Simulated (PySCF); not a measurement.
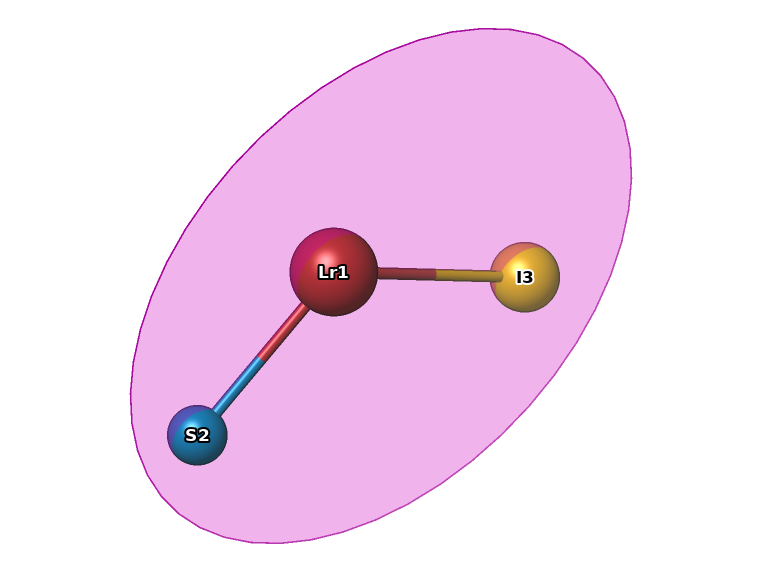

A disc through the centre of mass is drawn in. Distant atoms are faded towards the background colour. Charge 0, singlet. Computed geometry: B3LYP/RSC97/def2-SVP with core potentials optimisation.

Is the plane of the disc a mirror plane of the structure?

Yes. The reflection leaves Lr1, S2, I3 in place. The point group is Cs.

The search tried a few shapes and spins; others may lie lower.

Time and hardware: the calculation behind this (3 atoms in its input) needed 1.7 min (wall time) on 4 threads of Arm Neoverse V1. The host was shared with other jobs.
